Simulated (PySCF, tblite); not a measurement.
# C4H8GeO: geometry, infrared bands and NMR shifts

Wanted: the infrared bands and NMR shifts of C4H8GeO (`C=C1C[O][GeH2][CH2]1`), by calculation.

The runs use tblite 0.8.0 and PySCF 2.14.0, with density-fitted response routines of our own; the level of theory stands in each step. All values are computed, except where a source is named. Atoms are numbered from 0 throughout.

**1. Starting geometry**

14 atoms, charge 0, multiplicity 1; geometry from: force field or distance geometry start.

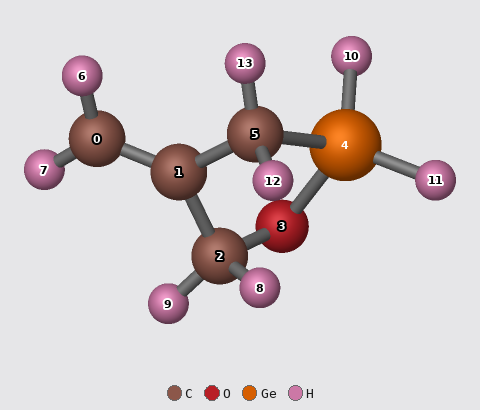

As it starts; carbon brown, oxygen red, germanium orange, hydrogen pink, atoms numbered.

**2. Geometry optimisation with GFN2-xTB**

The job: settings as JSON, then the geometry in Å.

```
{"job": {"kind": "relax", "xc": "GFN2-xTB", "basis": "xTB"}, "charge": 0, "multiplicity": 1}
C     -1.930200     0.006400    -0.638400
C     -0.769600     0.154300    -0.051100
C     -0.281800    -0.438500     1.247700
O      0.660500    -1.411600     0.913100
Ge     1.701200    -0.509000    -0.222900
C      0.406100     0.956600    -0.533400
H     -2.064100     0.542100    -1.592800
H     -2.748200    -0.582000    -0.235100
H      0.277400     0.386300     1.743400
H     -1.098100    -0.806100     1.892000
H      1.891900    -1.359700    -1.497100
H      2.985500     0.027500     0.391400
H      0.618600     1.810400     0.150000
H      0.350300     1.223000    -1.589100
```

Launch:

```sh
OMP_NUM_THREADS=1 python probes_run.py task.json out
```

The driver reads the jobs from task.json and runs them one after another.

What it wrote:

```text
step      E/eV     max force
  0    -505.84986    1.453
  1    -505.94802    1.177
  2    -506.03234    0.795
  3    -506.07971    0.759
  4    -506.13751    0.475
  5    -506.17747    0.543
  6    -506.21980    0.507
  7    -506.25502    0.467
  8    -506.28064    0.418
  9    -506.29866    0.341
 10    -506.31274    0.319
 11    -506.32584    0.312
 12    -506.33748    0.302
 13    -506.34642    0.269
 14    -506.35277    0.268
 15    -506.35852    0.217
 16    -506.36545    0.317
 17    -506.37312    0.288
 18    -506.38041    0.251
 19    -506.38749    0.225
 20    -506.39445    0.258
 21    -506.40077    0.312
 22    -506.40654    0.249
 23    -506.41152    0.187
 24    -506.41600    0.188
 25    -506.42102    0.210
 26    -506.42597    0.203
 27    -506.42939    0.133
 28    -506.43165    0.125
 29    -506.43363    0.170
 30    -506.43563    0.180
 31    -506.43803    0.123
 32    -506.44103    0.111
 33    -506.44222    0.133
 34    -506.44454    0.135
 35    -506.44615    0.111
 36    -506.44750    0.079
 37    -506.44807    0.057
 38    -506.44832    0.036
 39    -506.44849    0.029
 40    -506.44864    0.031
 41    -506.44879    0.037
 42    -506.44896    0.046
 43    -506.44916    0.037
 44    -506.44941    0.039
 45    -506.44966    0.040
 46    -506.44990    0.051
 47    -506.45018    0.060
 48    -506.45048    0.052
 49    -506.45072    0.033
 50    -506.45087    0.029
 51    -506.45100    0.032
 52    -506.45117    0.043
 53    -506.45146    0.049
 54    -506.45186    0.053
 55    -506.45235    0.051
 56    -506.45291    0.055
 57    -506.45355    0.061
 58    -506.45417    0.060
 59    -506.45460    0.040
 60    -506.45484    0.037
 61    -506.45503    0.040
 62    -506.45524    0.041
 63    -506.45546    0.034
 64    -506.45565    0.032
 65    -506.45580    0.037
 66    -506.45597    0.037
 67    -506.45618    0.038
 68    -506.45634    0.036
 69    -506.45643    0.018
 70    -506.45648    0.020
 71    -506.45652    0.021
 72    -506.45657    0.021
 73    -506.45663    0.021
 74    -506.45668    0.017
 75    -506.45671    0.018
 76    -506.45674    0.013
 77    -506.45676    0.011
 78    -506.45678    0.011
 79    -506.45681    0.011
 80    -506.45683    0.013
 81    -506.45685    0.009
```

Relaxation path: (not every step is listed)

| step | energy from step 0 (eV) | largest force (eV/Å) |
| --- | --- | --- |
| 0 | 0.0000 | 1.4535 |
| 1 | -0.0982 | 1.1773 |
| 2 | -0.1825 | 0.7948 |
| 3 | -0.2298 | 0.7587 |
| 4 | -0.2877 | 0.4745 |
| 5 | -0.3276 | 0.5433 |
| 6 | -0.3699 | 0.5069 |
| 7 | -0.4052 | 0.4667 |
| 8 | -0.4308 | 0.4181 |
| 14 | -0.5029 | 0.2684 |
| 20 | -0.5446 | 0.2579 |
| 26 | -0.5761 | 0.2032 |
| 32 | -0.5912 | 0.1108 |
| 38 | -0.5985 | 0.0359 |
| 44 | -0.5996 | 0.0390 |
| 50 | -0.6010 | 0.0287 |
| 56 | -0.6030 | 0.0554 |
| 62 | -0.6054 | 0.0407 |
| 68 | -0.6065 | 0.0356 |
| 74 | -0.6068 | 0.0171 |
| 76 | -0.6069 | 0.0127 |
| 77 | -0.6069 | 0.0110 |
| 78 | -0.6069 | 0.0111 |
| 79 | -0.6070 | 0.0112 |
| 80 | -0.6070 | 0.0125 |
| 81 | -0.6070 | 0.0095 |

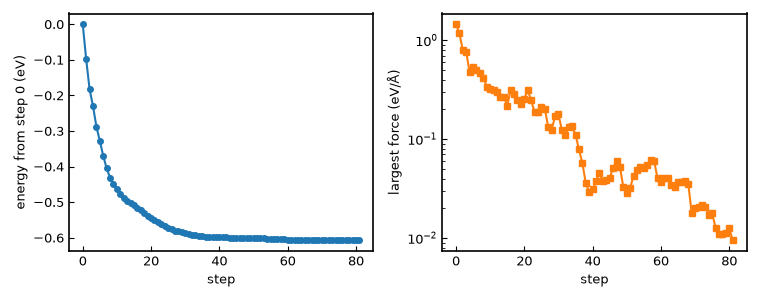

Energy and largest force along the relaxation.

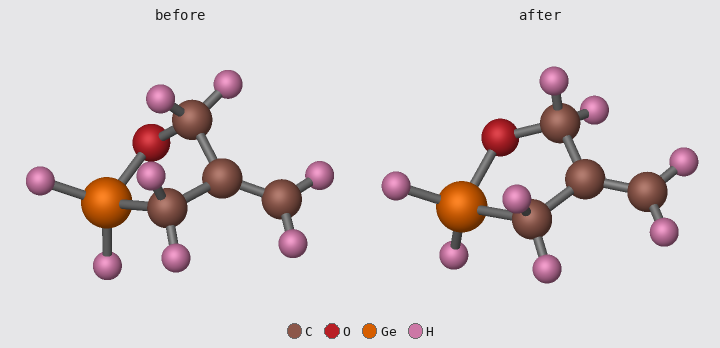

Before and after, at one scale.

Distances of close pairs at the start and the end, largest changes first:

| bond | before (Å) | after (Å) | change (Å) |
| --- | --- | --- | --- |
| Ge4–H10 | 1.544 | 1.510 | -0.034 |
| C0–H6 | 1.103 | 1.077 | -0.026 |
| C5–H12 | 1.114 | 1.094 | -0.020 |
| C2–O3 | 1.395 | 1.415 | +0.020 |
| C2–H8 | 1.113 | 1.099 | -0.014 |
| C0–C1 | 1.309 | 1.321 | +0.012 |
| Ge4–H11 | 1.521 | 1.510 | -0.011 |
| C2–H9 | 1.103 | 1.094 | -0.009 |

The final coordinates are the input of the step that follows.

**3. Infrared spectrum with GFN2-xTB**

The job: settings as JSON, then the geometry in Å.

```
{"job": {"kind": "ir", "xc": "GFN2-xTB", "basis": "xTB"}, "charge": 0, "multiplicity": 1}
C     -1.993637     0.285797    -0.468876
C     -0.746331     0.210208    -0.039190
C     -0.347123    -0.552945     1.200062
O      0.945290    -1.115883     1.079961
Ge     1.894251    -0.424909    -0.256216
C      0.429470     0.828161    -0.735165
H     -2.255216     0.836924    -1.356296
H     -2.803872    -0.184754     0.061686
H     -0.363735     0.125003     2.064834
H     -1.052698    -1.365833     1.395090
H      2.234880    -1.552427    -1.200763
H      3.164882     0.139385     0.333784
H      0.645654     1.809358    -0.302053
H      0.247506     0.961440    -1.799025
```

What it wrote:

```text
mode    cm-1     km/mol
  1      65.0      0.35
  2      86.7      5.88
  3     317.3     16.38
  4     352.4      3.99
  5     391.2     12.73
  6     395.0     29.72
  7     500.8     65.00
  8     554.7     27.33
  9     577.5     23.23
 10     621.0     62.98
 11     678.8     77.94
 12     697.4     70.71
 13     767.6     77.08
 14     825.8    250.92
 15     853.0     11.00
 16     892.4     23.94
 17     949.0      1.66
 18     971.9      1.69
 19    1048.0    106.85
 20    1077.7      4.10
 21    1140.0     11.28
 22    1195.2      1.41
 23    1241.6     25.07
 24    1299.6      8.47
 25    1412.2      0.92
 26    1423.4      3.81
 27    1474.4      1.32
 28    1726.1     16.03
 29    1894.1    226.71
 30    1945.1    586.04
 31    2865.4     55.59
 32    2920.0     25.89
 33    2940.1     46.79
 34    3003.5     18.53
 35    3102.6     18.82
 36    3127.9     37.56
```

The strongest bands and the atoms that carry them (share of the mass-weighted mode):

| cm⁻¹ | km/mol | atoms |
| --- | --- | --- |
| 501 | 65.0 | O3 34 %, C1 15 %, Ge4 14 % |
| 679 | 77.9 | H6 20 %, H7 17 %, O3 12 %, H11 11 % |
| 697 | 70.7 | C5 29 %, H7 13 %, H6 13 % |
| 768 | 77.1 | C5 25 %, H12 23 %, H13 22 % |
| 826 | 250.9 | H11 50 %, H10 47 % |
| 1048 | 106.8 | C2 51 %, O3 39 % |
| 1894 | 226.7 | H11 52 %, H10 47 % |
| 1945 | 586.0 | H10 52 %, H11 47 % |

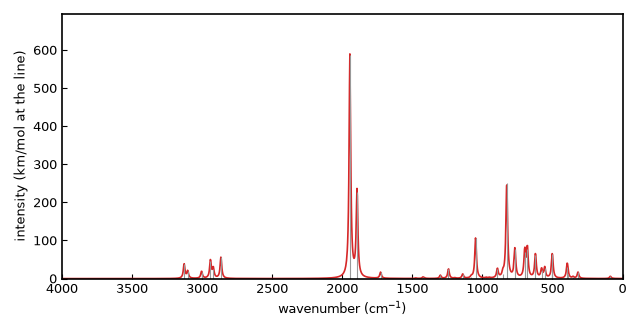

The infrared spectrum from these modes, unscaled. Lines are broadened to a width of 14 cm⁻¹ (Lorentzian).

**4. Nuclear shieldings: PBE0/pcSseg-1**

Same as in step 3 but for these lines:

```diff
@@ -1,2 +1,2 @@
-{"job": {"kind": "ir", "xc": "GFN2-xTB", "basis": "xTB"}, "charge": 0, "multiplicity": 1}
+{"job": {"kind": "nmr", "xc": "PBE0", "basis": "pcSseg-1"}, "charge": 0, "multiplicity": 1}
 C     -1.993637     0.285797    -0.468876
```

Level: GIAO PBE0/pcSseg-1 NMR shielding, non-relativistic, gas phase.

What it wrote:

```text
coarse grid: 53096 points
cycle   1  E = -2308.5190667501  dE =  1.272e-01  |g| = 1.120e+00  |ddm| = 3.531e+00
cycle   2  E = -2308.2816746999  dE =  2.374e-01  |g| = 1.562e+00  |ddm| = 1.936e+00
cycle   3  E = -2308.6533556939  dE = -3.717e-01  |g| = 2.684e-01  |ddm| = 1.486e+00
cycle   4  E = -2308.6653638264  dE = -1.201e-02  |g| = 7.657e-02  |ddm| = 2.503e-01
cycle   5  E = -2308.6662330108  dE = -8.692e-04  |g| = 1.121e-02  |ddm| = 7.397e-02
cycle   6  E = -2308.6662615767  dE = -2.857e-05  |g| = 2.715e-03  |ddm| = 1.490e-02
cycle   7  E = -2308.6662631331  dE = -1.556e-06  |g| = 8.734e-04  |ddm| = 2.780e-03
final grid: 112056 points
cycle   8  E = -2308.6662582393  dE =  1.212e-07  |g| = 1.187e-03  |ddm| = 2.616e-03
cycle   9  E = -2308.6662577591  dE =  4.802e-07  |g| = 1.817e-03  |ddm| = 2.719e-03
cycle  10  E = -2308.6662585796  dE = -8.206e-07  |g| = 2.189e-04  |ddm| = 1.670e-03
cycle  11  E = -2308.6662585905  dE = -1.088e-08  |g| = 1.326e-05  |ddm| = 1.671e-04
cycle  12  E = -2308.6662585906  dE = -4.002e-11  |g| = 6.252e-06  |ddm| = 1.825e-05
converged SCF energy = -2308.6662585906

GIAO shielding tensors (ppm)
atom      isotropic    diamagn.    paramagn.     s11        s22        s33       span
  0 C       73.430     251.393    -177.963    -30.653     92.335    158.607    189.261
  1 C       29.638     264.083    -234.445    -84.652     37.814    135.754    220.406
  2 C      110.015     241.173    -131.158     75.051    104.155    150.838     75.787
  3 O      317.235     401.255     -84.019    265.967    277.722    408.016    142.049
  4 Ge    1305.800    2755.592   -1449.793   1170.688   1251.314   1495.397    324.710
  5 C      164.158     249.076     -84.918    142.161    158.860    191.453     49.292
  6 H       26.369      30.816      -4.447     23.083     24.718     31.306      8.223
  7 H       26.404      30.569      -4.165     23.523     24.744     30.945      7.422
  8 H       27.078      28.904      -1.826     22.147     26.051     33.036     10.888
  9 H       27.010      29.584      -2.573     22.124     26.613     32.294     10.170
 10 H       26.395      28.446      -2.051     19.796     21.233     38.157     18.360
 11 H       26.286      28.216      -1.930     19.653     21.178     38.027     18.374
 12 H       29.302      29.735      -0.433     24.169     27.132     36.604     12.435
 13 H       29.596      30.997      -1.400     25.324     27.752     35.713     10.389
```

Wall time 51 s (1 thread of Arm Neoverse N1, shared host); peak memory 0.76 GiB.

The references, computed at this level on geometries of the same kind, shield at (ppm): 1H TMS 31.72, 13C TMS 186.9, 17O H2O 336.1, 73Ge GeMe4 1331. Their shielding less the atom's gives the shift. The references are single molecules in the gas phase, so shifts against H2O, NH3, PH3, H3PO4 or CFCl3 are not on the usual liquid scales and can be off by tens of ppm. Atoms listed in one row are averaged.

| atoms | environment | σ (ppm) | δ (ppm) |
| --- | --- | --- | --- |
| C1 | fully substituted alkene carbon | 29.6 | 157.3 |
| C0 | terminal =CH2 carbon | 73.4 | 113.5 |
| C2 | allylic sp3 CH2 bonded to O | 110.0 | 76.9 |
| C5 | allylic sp3 CH2 bonded to Ge | 164.2 | 22.8 |
| H10, H11 | hydrogen on a germanium bonded to C, O, in a 5-membered ring | 26.34 | 5.38 |
| H6 | hydrogen on a terminal =CH2 carbon | 26.37 | 5.35 |
| H7 | hydrogen on a terminal =CH2 carbon | 26.40 | 5.31 |
| H8, H9 | hydrogen on an allylic sp3 CH2 bonded to O | 27.04 | 4.67 |
| H12, H13 | hydrogen on an allylic sp3 CH2 bonded to Ge | 29.45 | 2.27 |
| O3 | oxygen bonded to C, Ge, in a 5-membered ring | 317.2 | 18.8 |
| Ge4 | germanium bonded to C, O, 2 H, in a 5-membered ring | 1306 | 25 |

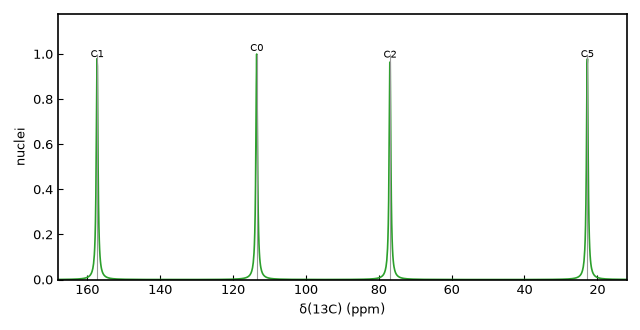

13C lines at the computed shifts, without couplings. Lines are broadened to a width of 0.54 ppm (Lorentzian).

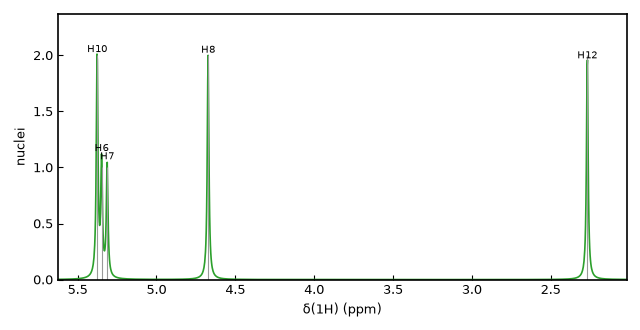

1H lines at the computed shifts, without couplings. Lines are broadened to a width of 0.01 ppm (Lorentzian).

Charges from the same density, by scheme (e):

| atoms | Mulliken | IAO | Hirshfeld | ESP fit |
| --- | --- | --- | --- | --- |
| C0 | -0.05 | -0.34 | -0.12 | -0.71 |
| C1 | -0.50 | 0.01 | 0.00 | 0.35 |
| C2 | 0.27 | -0.06 | -0.01 | 0.01 |
| O3 | -0.71 | -0.63 | -0.26 | -0.47 |
| Ge4 | 0.68 | 0.85 | 0.42 | 0.62 |
| C5 | -0.37 | -0.52 | -0.15 | -0.49 |

IAO charges:

C0 -0.34; C1 0.01; C2 -0.06; O3 -0.63; Ge4 0.85; C5 -0.52; H6 0.15; H7 0.15; H8 0.13; H9 0.15; H10 -0.10; H11 -0.10; H12 0.16; H13 0.16

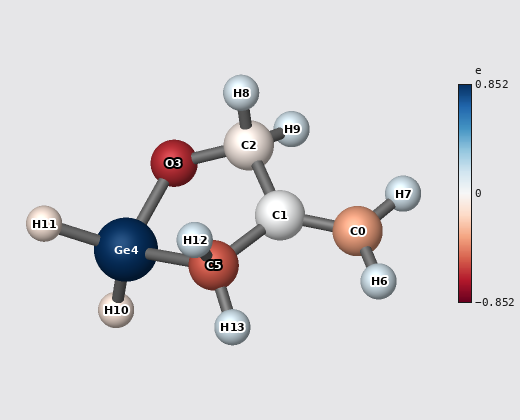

IAO charges, as colours on the atoms.

Mayer bond orders: C0–C1 2.00, C1–C2 0.98, C2–O3 0.91, O3–Ge4 0.83, Ge4–C5 0.93, C5–C1 0.99.

Ring of atoms C1, C2, O3, Ge4, C5: NICS(0) -4.6, NICS(1) -3.0, NICS(1)zz -3.3 ppm (means of both faces).

The fields below are evaluated on a grid from the run's orbitals.

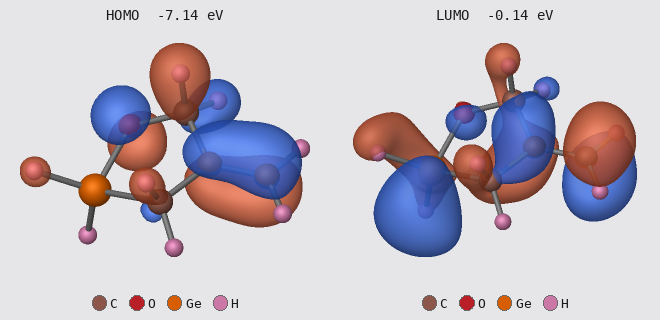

PBE0/pcSseg-1 orbitals near the gap, drawn at the value that encloses 70 % of each; the two colours are the two signs.

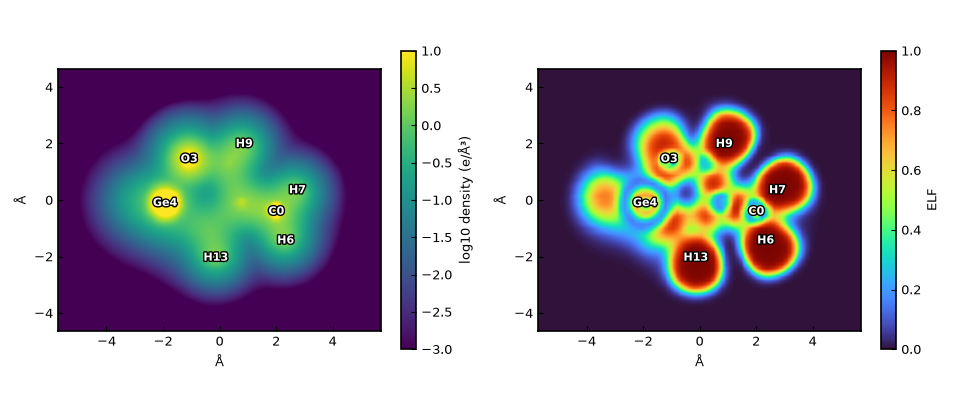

Density (left) and ELF (right) in a plane through or near 7 of the atoms.

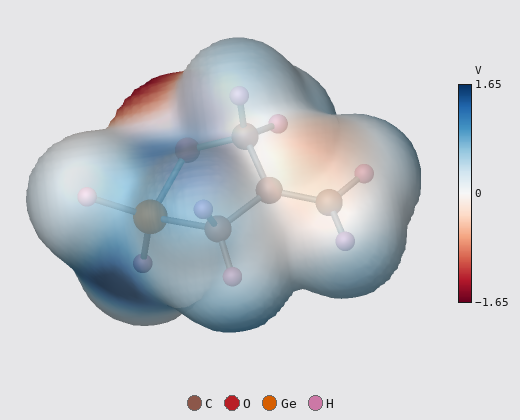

The potential that a unit positive charge feels on the 0.002 e/bohr³ surface, from -1.65 V near O3 to 1.31 V near Ge4.

**5. Summary of results**

| quantity | value |
| --- | --- |
| strongest single infrared mode (GFN2-xTB) | 1945 cm⁻¹, 586 km/mol |
| zero-point energy (GFN2-xTB) | 64.8 kcal/mol |
| 13C shifts against TMS (PBE0/pcSseg-1) | 157.3, 113.5, 76.9, 22.8 ppm |
| 1H shifts against TMS (PBE0/pcSseg-1, means over atoms taken as alike) | 5.38, 5.35, 5.31, 4.67, 2.27 ppm |
| 17O shifts against H2O (PBE0/pcSseg-1) | 18.8 ppm |
| 73Ge shifts against GeMe4 (PBE0/pcSseg-1) | 25 ppm |
| surface potential, least and greatest | -1.65 V and 1.31 V |

What this shows: Relaxing lowered the energy by 0.607 eV in 81 steps; the close pair that moved most is Ge4–H10, from 1.544 to 1.510 Å. No mode is imaginary among the 36: a minimum at this level. The strongest single mode, at 1945 cm⁻¹, moves mainly H10 and H11. GFN2-xTB is a fitted tight-binding method: band positions and strengths are rough. Its intensities can rank the bands wrongly. The most deshielded carbon is C1 (fully substituted alkene carbon), at 157.3 ppm: the olefinic region. At PBE0/pcSseg-1: The widest tensor belongs to Ge4: span 325 ppm, with a paramagnetic part of -1450 ppm. Spin-orbit coupling is left out, which matters for shieldings and couplings at and beside the heavy atoms.
